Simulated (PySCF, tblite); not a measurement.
# C₈H₇ClO₂: Lewis adducts, NMR shifts

Aim: compute the Lewis adducts, NMR shifts of C₈H₇ClO₂ (`COC(=O)c1ccc(Cl)cc1`).

Computed with tblite 0.8.0 and PySCF 2.14.0 and routines of our own; the level stands in each step. Atoms count from 0.

## Step 1: The starting structure

18 atoms, charge 0, multiplicity 1; geometry from: start built from the parent or by distance geometry.

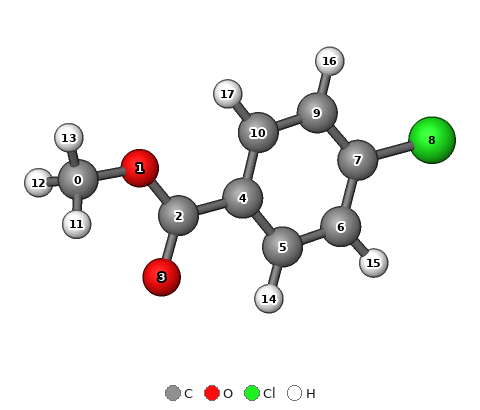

The starting geometry (carbon grey, oxygen red, chlorine green, hydrogen white).

## Step 2: Relaxing the molecule with GFN2-xTB

Job settings and geometry (Å):

```
{"job": {"kind": "relax", "xc": "GFN2-xTB", "basis": "xTB"}, "charge": 0, "multiplicity": 1}
C      3.495200    -0.633400    -0.072800
O      2.072400    -0.610100     0.097400
C      1.254400     0.340900    -0.394300
O      1.708100     1.321500    -1.113100
C     -0.224600     0.276300    -0.139000
C     -1.084800     1.240900    -0.673000
C     -2.432600     1.105600    -0.392900
C     -2.890300     0.046600     0.385700
Cl    -4.617800    -0.032300     0.660200
C     -2.029600    -0.905600     0.881500
C     -0.670000    -0.787500     0.602600
H      3.953100     0.340000    -0.082000
H      3.743400    -1.111600    -1.021100
H      3.925400    -1.218800     0.755800
H     -0.699200     2.078500    -1.254600
H     -3.126500     1.851000    -0.757700
H     -2.374100    -1.736000     1.479600
H     -0.020100    -1.553300     1.014400
```

Launch:

```sh
> OMP_NUM_THREADS=1 python redox_run.py task.json out
```

This one command runs all jobs of the session in turn.

The log of the run:

```text
step      E/eV     max force
  0    -907.92611    5.481
  1    -908.14183    5.123
  2    -908.28674    1.312
  3    -908.31927    0.573
  4    -908.36469    0.829
  5    -908.38102    0.522
  6    -908.39813    0.260
  7    -908.40840    0.368
  8    -908.41962    0.444
  9    -908.42586    0.269
 10    -908.43041    0.148
 11    -908.43459    0.242
 12    -908.43884    0.258
 13    -908.44156    0.152
 14    -908.44274    0.066
 15    -908.44330    0.084
 16    -908.44377    0.077
 17    -908.44414    0.046
 18    -908.44438    0.045
 19    -908.44459    0.046
 20    -908.44482    0.048
 21    -908.44503    0.038
 22    -908.44518    0.031
 23    -908.44530    0.029
 24    -908.44542    0.036
 25    -908.44556    0.036
 26    -908.44570    0.031
 27    -908.44580    0.026
 28    -908.44590    0.025
 29    -908.44603    0.035
 30    -908.44618    0.036
 31    -908.44635    0.039
 32    -908.44650    0.042
 33    -908.44665    0.038
 34    -908.44680    0.029
 35    -908.44693    0.020
 36    -908.44699    0.017
 37    -908.44701    0.011
 38    -908.44702    0.008
```

Hardware: 1 thread of Arm Neoverse V1, shared host.

Step by step: (not every step is listed)

```csv
step,energy from step 0 (eV),largest force (eV/Å)
0,0.0000,5.4812
1,-0.2157,5.1231
2,-0.3606,1.3119
3,-0.3932,0.5731
4,-0.4386,0.8293
5,-0.4549,0.5220
6,-0.4720,0.2604
7,-0.4823,0.3676
8,-0.4935,0.4440
10,-0.5043,0.1479
12,-0.5127,0.2579
14,-0.5166,0.0661
16,-0.5177,0.0773
18,-0.5183,0.0447
20,-0.5187,0.0478
22,-0.5191,0.0309
24,-0.5193,0.0363
26,-0.5196,0.0308
28,-0.5198,0.0250
30,-0.5201,0.0358
32,-0.5204,0.0421
33,-0.5205,0.0383
34,-0.5207,0.0292
35,-0.5208,0.0197
36,-0.5209,0.0170
37,-0.5209,0.0110
38,-0.5209,0.0085
```

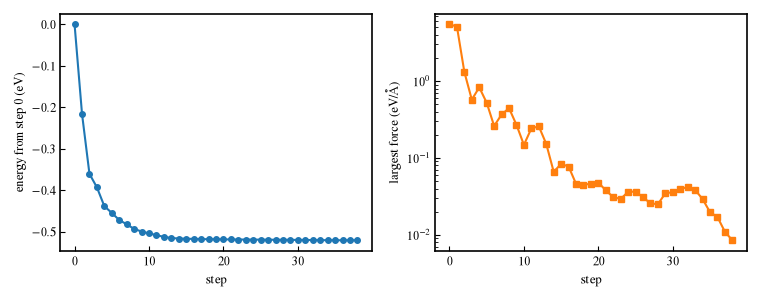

Energy and largest force along the relaxation.

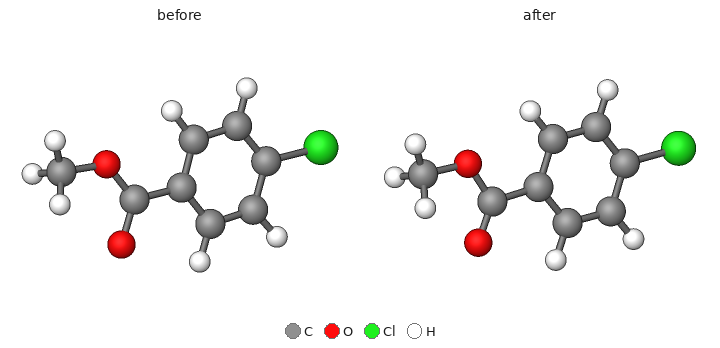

Before and after, at one scale.

Distances of close pairs at the start and the end, largest changes first:

```
  bond  before (Å)  after (Å)  change (Å)
 C2–O3       1.298      1.207      -0.091
C7–Cl8       1.751      1.725      -0.026
C4–C10       1.371      1.393      +0.021
 C2–C4       1.502      1.484      -0.019
C0–H11       1.076      1.092      +0.016
C0–H13       1.102      1.088      -0.014
 C0–O1       1.433      1.420      -0.013
 C7–C9       1.376      1.388      +0.012
```

The end geometry stands in the next job.

## Step 3: Harmonic vibrations with GFN2-xTB

Job settings and geometry (Å):

```
{"job": {"kind": "ir", "xc": "GFN2-xTB", "basis": "xTB"}, "charge": 0, "multiplicity": 1}
C      3.414091    -0.592388    -0.093569
O      2.013744    -0.627582     0.140076
C      1.289904     0.353716    -0.418851
O      1.770965     1.240815    -1.080130
C     -0.158824     0.225969    -0.125263
C     -1.022908     1.192673    -0.635600
C     -2.380026     1.117899    -0.394302
C     -2.874980     0.065611     0.363496
Cl    -4.568649    -0.040685     0.670788
C     -2.027199    -0.905478     0.878498
C     -0.670376    -0.823701     0.633558
H      3.771344     0.439335    -0.092898
H      3.642345    -1.046294    -1.060441
H      3.878571    -1.163151     0.707362
H     -0.609163     1.998696    -1.222005
H     -3.051969     1.864461    -0.787678
H     -2.432194    -1.715303     1.464909
H     -0.002194    -1.571957     1.028737
```

The log of the run:

```text
mode    cm-1     km/mol
  1      24.0      0.16
  2      39.6      1.62
  3      70.6      0.79
  4     122.5      0.64
  5     156.8      3.94
  6     258.2      4.81
  7     278.7      4.33
  8     281.0      0.79
  9     321.3     15.13
 10     369.8      0.01
 11     453.0      0.52
 12     458.1      1.91
 13     515.1      2.78
 14     599.8      0.41
 15     640.3     13.33
 16     703.3      0.06
 17     720.0     53.11
 18     823.9      9.44
 19     826.0     24.52
 20     869.8      0.07
 21     917.0      0.04
 22     926.6      0.03
 23     975.7     48.44
 24    1019.1     14.83
 25    1098.1    108.34
 26    1115.0     60.17
 27    1123.5      4.58
 28    1131.1     27.52
 29    1160.1     40.24
 30    1177.9     79.85
 31    1234.7    343.93
 32    1251.6     12.37
 33    1326.2      1.24
 34    1385.5     14.33
 35    1399.2      5.77
 36    1443.6      7.97
 37    1449.6      3.72
 38    1463.2      5.26
 39    1572.3      2.72
 40    1577.7    138.14
 41    1742.8    404.92
 42    2974.9     18.16
 43    2988.0     14.25
 44    3034.7     10.57
 45    3098.2      1.86
 46    3100.8     10.74
 47    3107.4      7.03
 48    3114.4      5.52
ZPE 337.590  H(298)-E 367.988  G(298)-E 241.625 kJ/mol  S 423.82 J/(mol K)
```

Hardware: 1 thread of Arm Neoverse V1, shared host.

The strongest bands and the atoms that carry them (share of the mass-weighted mode):

```
cm⁻¹  km/mol                                   atoms
 720    53.1                        C2 45 %, C4 19 %
 976    48.4     C0 12 %, C6 12 %, C10 11 %, C2 11 %
1098   108.3             C7 29 %, H15 14 %, H16 11 %
1115    60.2    H12 16 %, H11 13 %, O1 11 %, C0 11 %
1178    79.8  H17 31 %, H14 21 %, H16 21 %, H15 10 %
1235   343.9              C4 31 %, C2 30 %, H15 15 %
1578   138.1     C5 24 %, C10 23 %, C6 19 %, C9 18 %
1743   404.9                        C2 63 %, O3 36 %
```

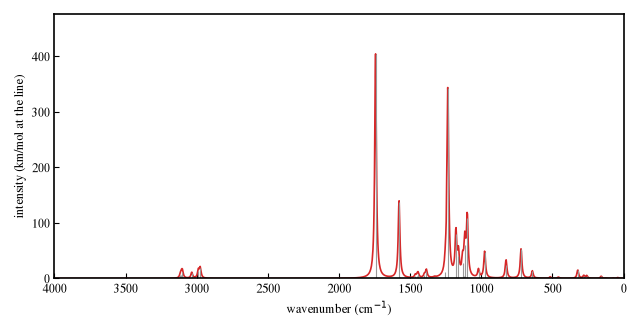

The infrared spectrum from these modes, unscaled. Lines are broadened to a width of 14 cm⁻¹ (Lorentzian).

## Step 4: Relaxing the molecule at PBE0-D3(BJ)/ma-def2-SVP

Settings changed since step 3:

```diff
@@ -1,2 +1,2 @@
-{"job": {"kind": "ir", "xc": "GFN2-xTB", "basis": "xTB"}, "charge": 0, "multiplicity": 1}
+{"job": {"xc": "PBE0", "basis": "ma-def2-SVP", "d3": "d3bj", "grid": 1, "kind": "geom"}, "charge": 0, "multiplicity": 1}
 C      3.414091    -0.592388    -0.093569
```

The log of the run:

```text
step   0  E = -918.61269279  max force = 0.006848
step   1  E = -918.61362231  max force = 0.001547
step   2  E = -918.61376430  max force = 0.002606
step   3  E = -918.61403113  max force = 0.000612
step   4  E = -918.61411249  max force = 0.000436
step   5  E = -918.61414086  max force = 0.000409
step   6  E = -918.61414788  max force = 0.000095
optimisation converged
```

It took 4.1 min on 1 thread of Arm Neoverse V1, shared host; peak memory 1.4 GiB.

Relaxation path:

| step | energy from step 0 (eV) | largest force component (eV/Å) |
| --- | --- | --- |
| 0 | 0.0000 | 0.3521 |
| 1 | -0.0253 | 0.0795 |
| 2 | -0.0292 | 0.1340 |
| 3 | -0.0364 | 0.0315 |
| 4 | -0.0386 | 0.0224 |
| 5 | -0.0394 | 0.0210 |
| 6 | -0.0396 | 0.0049 |

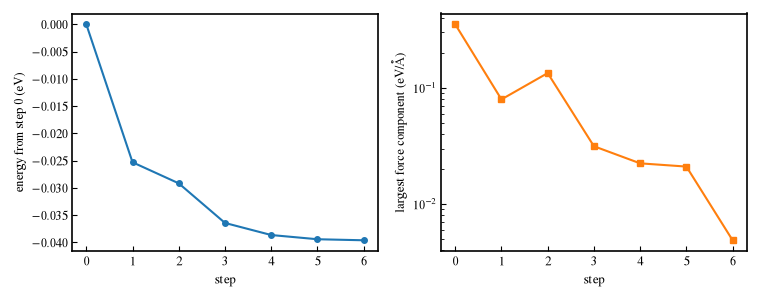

Energy and force, step by step.

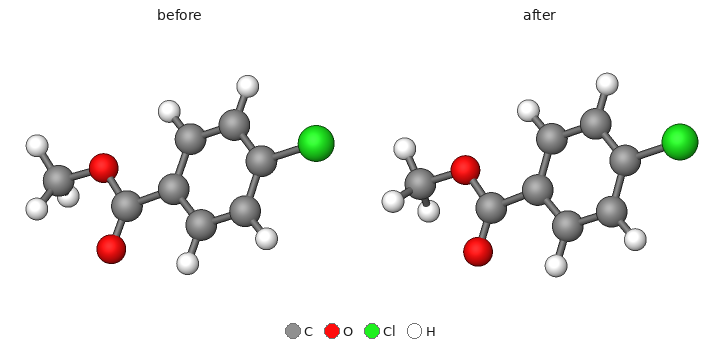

The geometry before (left) and after (right).

Close pairs (by a distance rule), those that changed most:

```
   bond  before (Å)  after (Å)  change (Å)
 C5–H14       1.079      1.092      +0.013
C10–H17       1.078      1.091      +0.012
 C6–H15       1.079      1.091      +0.012
 C9–H16       1.079      1.091      +0.012
 C7–Cl8       1.725      1.734      +0.010
 C9–C10       1.381      1.391      +0.010
  C5–C6       1.380      1.390      +0.009
 C0–H13       1.088      1.096      +0.008
```

The final coordinates are the input of the step that follows.

```
                         at the end point                value
  point group (found at 0.08 Å tolerance)                   Cs
rotational constants (GHz, main isotopes)  3.455, 0.420, 0.375
                        dipole moment (D)                 2.00
```

## Step 5: Single point (C₈H₇ClO₂): wB97X-D3(BJ)/ma-def2-SVP

Geometry: PBE0-D3(BJ)/ma-def2-SVP.

Job settings and geometry (Å):

```
{"job": {"kind": "sp", "xc": "wB97X", "basis": "ma-def2-SVP", "d3": "d3bj", "grid": 2}, "charge": 0, "multiplicity": 1}
C      3.431597    -0.499281    -0.078981
O      2.036487    -0.570675     0.164564
C      1.281204     0.340223    -0.458228
O      1.735807     1.180583    -1.196414
C     -0.163681     0.200226    -0.140386
C     -1.054812     1.106015    -0.725013
C     -2.417478     1.022793    -0.466266
C     -2.884231     0.022188     0.386325
Cl    -4.583721    -0.091792     0.713640
C     -2.011477    -0.889409     0.979710
C     -0.649558    -0.795820     0.713330
H      3.835606     0.466080     0.259231
H      3.646037    -0.612372    -1.151540
H      3.883152    -1.320297     0.488976
H     -0.657225     1.877491    -1.387389
H     -3.118605     1.725372    -0.918744
H     -2.400313    -1.663397     1.642707
H      0.047070    -1.500620     1.168612
```

The log of the run:

```text
coarse grid: 16824 points
cycle   1  E = -919.1342009206  dE =  2.486e+00  |g| = 9.307e-01  |ddm| = 1.185e+01
cycle   2  E = -919.0824429006  dE =  5.176e-02  |g| = 1.160e+00  |ddm| = 6.876e+00
cycle   3  E = -919.3252777362  dE = -2.428e-01  |g| = 1.313e-01  |ddm| = 3.526e+00
cycle   4  E = -919.3279412419  dE = -2.664e-03  |g| = 7.487e-02  |ddm| = 6.877e-01
cycle   5  E = -919.3290842670  dE = -1.143e-03  |g| = 1.148e-02  |ddm| = 2.417e-01
cycle   6  E = -919.3291279496  dE = -4.368e-05  |g| = 3.495e-03  |ddm| = 8.722e-02
cycle   7  E = -919.3291340351  dE = -6.086e-06  |g| = 1.140e-03  |ddm| = 3.257e-02
final grid: 161432 points
cycle   8  E = -919.4491987040  dE = -2.851e-05  |g| = 7.205e-03  |ddm| = 1.813e-01
cycle   9  E = -919.4491981642  dE =  5.397e-07  |g| = 7.788e-03  |ddm| = 3.040e-02
cycle  10  E = -919.4492085582  dE = -1.039e-05  |g| = 5.190e-04  |ddm| = 1.398e-02
cycle  11  E = -919.4492086123  dE = -5.405e-08  |g| = 2.778e-04  |ddm| = 2.360e-03
cycle  12  E = -919.4492086307  dE = -1.845e-08  |g| = 1.119e-04  |ddm| = 1.125e-03
cycle  13  E = -919.4492086344  dE = -3.742e-09  |g| = 2.898e-05  |ddm| = 3.660e-04
converged SCF energy = -919.4492086344
```

Wall time 40 s (1 thread of Arm Neoverse V1, shared host); peak memory 1.1 GiB.

The fields below are evaluated on a grid from the run's orbitals.

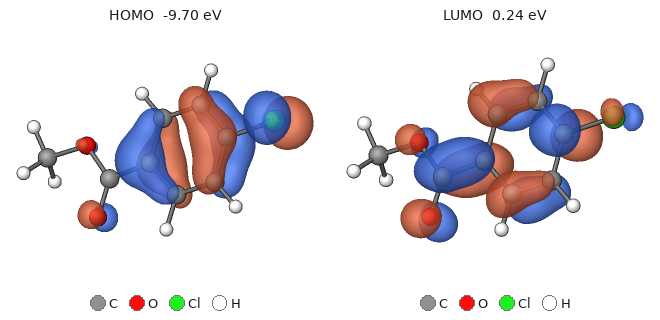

Frontier orbitals at wB97X/ma-def2-SVP; each surface holds 70 % of the orbital's density, blue and red mark the sign.

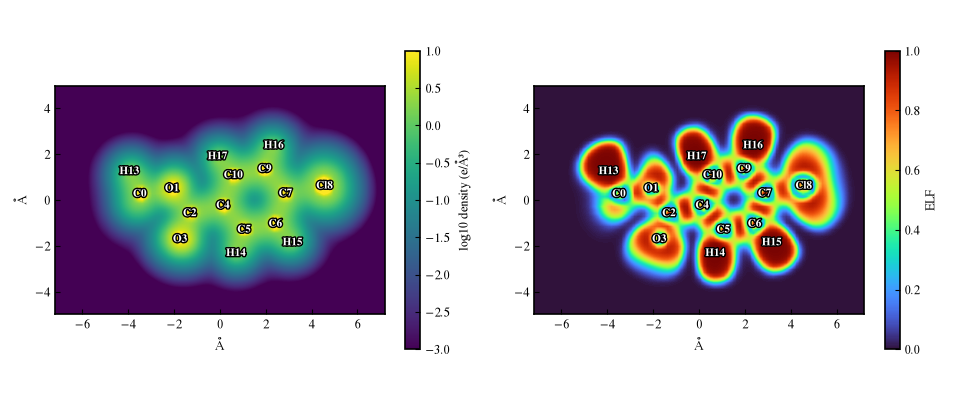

Density (left) and ELF (right) in a plane through or near 16 of the atoms.

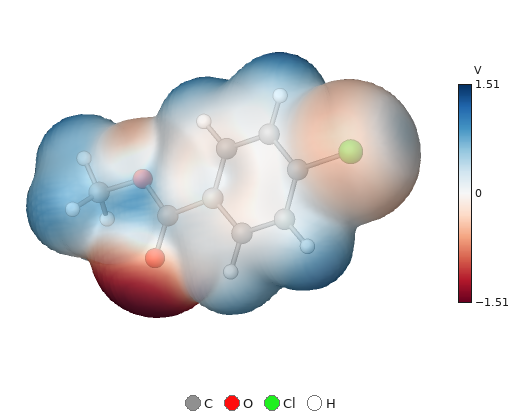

Electrostatic potential on the surface of density 0.002 e/bohr³; red is low, blue high. It runs from -1.51 V near O3 to 1.07 V near H16.

## Step 6: Geometry optimisation with GFN2-xTB

This step treats C₈H₈ClO₂−, `CO[C@H]([O-])c1ccc(Cl)cc1`.

Job settings and geometry (Å):

```
{"job": {"kind": "relax", "xc": "GFN2-xTB", "basis": "xTB"}, "charge": -1, "multiplicity": 1}
C      3.447800    -0.505400    -0.084300
O      2.025800    -0.562000     0.141500
C      1.298700     0.332600    -0.455000
O      1.733300     1.195200    -1.217000
C     -0.166900     0.196400    -0.129000
C     -1.065800     1.104300    -0.733800
C     -2.417100     1.028600    -0.477300
C     -2.872800     0.031200     0.391300
Cl    -4.574700    -0.098600     0.712400
C     -2.020800    -0.892100     0.985000
C     -0.656500    -0.799800     0.706500
H      3.827200     0.459400     0.259100
H      3.634900    -0.610000    -1.134900
H      3.890600    -1.322200     0.480100
H     -0.664700     1.894400    -1.386900
H     -3.125000     1.727300    -0.897700
H     -2.399100    -1.657200     1.645700
H      0.043500    -1.512000     1.165100
H      1.121700    -0.373900    -1.269800
```

The log of the run:

```text
step      E/eV     max force
  0    -924.76350    8.595
  1    -926.15260    4.011
  2    -926.62593    1.941
  3    -926.93777    1.412
  4    -927.02223    1.136
  5    -927.11405    0.538
  6    -927.13429    0.395
  7    -927.14604    0.366
  8    -927.15799    0.326
  9    -927.16643    0.301
 10    -927.17226    0.190
 11    -927.17653    0.164
 12    -927.18006    0.161
 13    -927.18349    0.202
 14    -927.18664    0.176
 15    -927.18896    0.093
 16    -927.19077    0.103
 17    -927.19257    0.133
 18    -927.19442    0.167
 19    -927.19611    0.123
 20    -927.19746    0.094
 21    -927.19862    0.088
 22    -927.19984    0.118
 23    -927.20123    0.126
 24    -927.20272    0.094
 25    -927.20418    0.105
 26    -927.20551    0.079
 27    -927.20682    0.088
 28    -927.20834    0.091
 29    -927.21035    0.157
 30    -927.21309    0.191
 31    -927.21647    0.161
 32    -927.21992    0.162
 33    -927.22296    0.145
 34    -927.22539    0.104
 35    -927.22742    0.091
 36    -927.22917    0.091
 37    -927.23066    0.087
 38    -927.23196    0.091
 39    -927.23310    0.108
 40    -927.23442    0.116
 41    -927.23584    0.082
 42    -927.23730    0.081
 43    -927.23803    0.069
 44    -927.23885    0.062
 45    -927.23931    0.052
 46    -927.23976    0.069
 47    -927.24033    0.067
 48    -927.24099    0.069
 49    -927.24185    0.075
 50    -927.24300    0.090
 51    -927.24454    0.123
 52    -927.24635    0.114
 53    -927.24824    0.113
 54    -927.24964    0.137
 55    -927.25082    0.109
 56    -927.25222    0.096
 57    -927.25473    0.136
 58    -927.25612    0.103
 59    -927.25768    0.085
 60    -927.25859    0.052
 61    -927.25930    0.063
 62    -927.26011    0.085
 63    -927.26109    0.086
 64    -927.26209    0.069
 65    -927.26280    0.072
 66    -927.26376    0.063
 67    -927.26452    0.065
 68    -927.26521    0.053
 69    -927.26558    0.041
 70    -927.26588    0.039
 71    -927.26605    0.029
 72    -927.26623    0.027
 73    -927.26636    0.028
 74    -927.26649    0.022
 75    -927.26660    0.027
 76    -927.26670    0.031
 77    -927.26683    0.033
 78    -927.26705    0.039
 79    -927.26742    0.062
 80    -927.26801    0.083
 81    -927.26886    0.098
 82    -927.27012    0.097
 83    -927.27177    0.100
 84    -927.27351    0.093
 85    -927.27332    0.220
 86    -927.27528    0.100
 87    -927.27616    0.066
 88    -927.27707    0.048
 89    -927.27823    0.083
 90    -927.27935    0.125
 91    -927.28076    0.100
 92    -927.28210    0.096
 93    -927.28313    0.096
 94    -927.28423    0.096
 95    -927.28530    0.081
 96    -927.28617    0.072
 97    -927.28674    0.075
 98    -927.28733    0.073
 99    -927.28802    0.079
100    -927.28885    0.073
101    -927.28964    0.090
102    -927.29034    0.076
103    -927.29103    0.066
104    -927.29183    0.091
105    -927.29270    0.101
106    -927.29500    0.114
107    -927.29690    0.082
108    -927.29864    0.155
109    -927.29925    0.125
110    -927.30080    0.092
111    -927.30170    0.088
112    -927.30291    0.083
113    -927.30444    0.088
114    -927.30599    0.094
115    -927.30757    0.080
116    -927.30803    0.211
117    -927.30373    0.347
118    -927.31106    0.084
119    -927.31226    0.092
120    -927.31406    0.184
121    -927.31536    0.065
122    -927.31650    0.050
123    -927.31778    0.081
124    -927.31854    0.075
125    -927.31991    0.079
126    -927.32078    0.098
127    -927.32327    0.163
128    -927.32487    0.080
129    -927.32603    0.097
130    -927.32741    0.099
131    -927.32859    0.085
132    -927.32991    0.077
133    -927.33097    0.103
134    -927.33197    0.071
135    -927.33277    0.094
136    -927.33320    0.069
137    -927.33376    0.080
138    -927.33416    0.063
139    -927.33446    0.033
140    -927.33476    0.035
141    -927.33501    0.040
142    -927.33526    0.041
143    -927.33558    0.043
144    -927.33588    0.042
145    -927.33610    0.053
146    -927.33636    0.060
147    -927.33672    0.056
148    -927.33719    0.053
149    -927.33768    0.056
150    -927.33817    0.050
151    -927.33870    0.044
152    -927.33919    0.068
153    -927.33965    0.064
154    -927.34009    0.049
155    -927.34060    0.049
156    -927.34089    0.045
157    -927.34154    0.047
158    -927.34252    0.053
159    -927.34347    0.054
160    -927.34441    0.055
161    -927.34526    0.082
162    -927.34580    0.082
163    -927.34652    0.050
164    -927.34695    0.034
165    -927.34732    0.033
166    -927.34760    0.037
167    -927.34779    0.030
168    -927.34793    0.025
169    -927.34806    0.027
170    -927.34822    0.032
171    -927.34842    0.030
172    -927.34862    0.029
173    -927.34882    0.032
174    -927.34903    0.031
175    -927.34930    0.042
176    -927.34962    0.048
177    -927.35010    0.042
178    -927.35059    0.039
179    -927.35122    0.060
180    -927.35187    0.054
181    -927.35240    0.137
182    -927.35293    0.072
183    -927.35358    0.042
184    -927.35413    0.050
185    -927.35465    0.051
186    -927.35496    0.046
187    -927.35529    0.039
188    -927.35552    0.044
189    -927.35578    0.046
190    -927.35598    0.032
191    -927.35615    0.034
192    -927.35628    0.031
193    -927.35648    0.041
194    -927.35668    0.030
195    -927.35689    0.029
196    -927.35706    0.025
197    -927.35722    0.040
198    -927.35735    0.033
199    -927.35746    0.020
200    -927.35753    0.016
201    -927.35760    0.018
202    -927.35765    0.015
203    -927.35767    0.008
```

Hardware: 1 thread of Arm Neoverse V1, shared host.

Along the way: (not every step is listed)

| step | energy from step 0 (eV) | largest force (eV/Å) |
| --- | --- | --- |
| 0 | 0.0000 | 8.5953 |
| 1 | -1.3891 | 4.0109 |
| 2 | -1.8624 | 1.9412 |
| 3 | -2.1743 | 1.4118 |
| 4 | -2.2587 | 1.1364 |
| 5 | -2.3505 | 0.5384 |
| 6 | -2.3708 | 0.3946 |
| 7 | -2.3825 | 0.3664 |
| 8 | -2.3945 | 0.3255 |
| 27 | -2.4433 | 0.0885 |
| 46 | -2.4763 | 0.0688 |
| 65 | -2.4993 | 0.0724 |
| 84 | -2.5100 | 0.0926 |
| 103 | -2.5275 | 0.0665 |
| 122 | -2.5530 | 0.0501 |
| 141 | -2.5715 | 0.0399 |
| 160 | -2.5809 | 0.0549 |
| 179 | -2.5877 | 0.0603 |
| 198 | -2.5938 | 0.0326 |
| 199 | -2.5940 | 0.0202 |
| 200 | -2.5940 | 0.0158 |
| 201 | -2.5941 | 0.0184 |
| 202 | -2.5942 | 0.0151 |
| 203 | -2.5942 | 0.0079 |

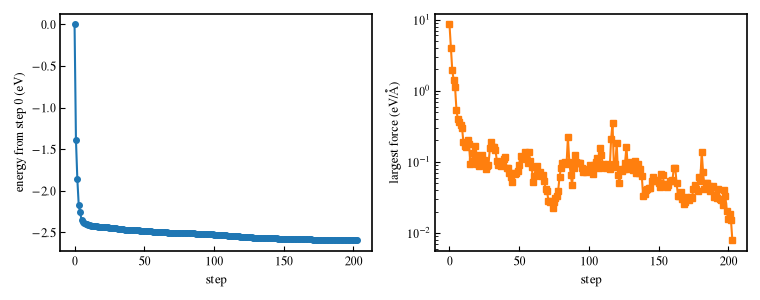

Energy and largest force along the relaxation.

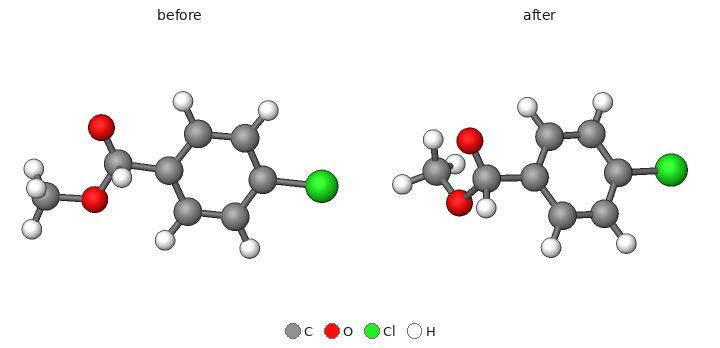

The geometry before (left) and after (right).

Distances of close pairs at the start and the end, largest changes first:

```
  bond  before (Å)  after (Å)  change (Å)
 O1–C2       1.298      1.582      +0.284
 C0–O1       1.441      1.381      -0.060
C2–H18       1.093      1.129      +0.036
 C2–C4       1.508      1.542      +0.034
 C2–O3       1.230      1.263      +0.032
C0–H12       1.072      1.098      +0.025
 C4–C5       1.414      1.388      -0.025
C5–H14       1.101      1.080      -0.020
```

The final coordinates are the input of the step that follows.

[end of part 1 of 4]
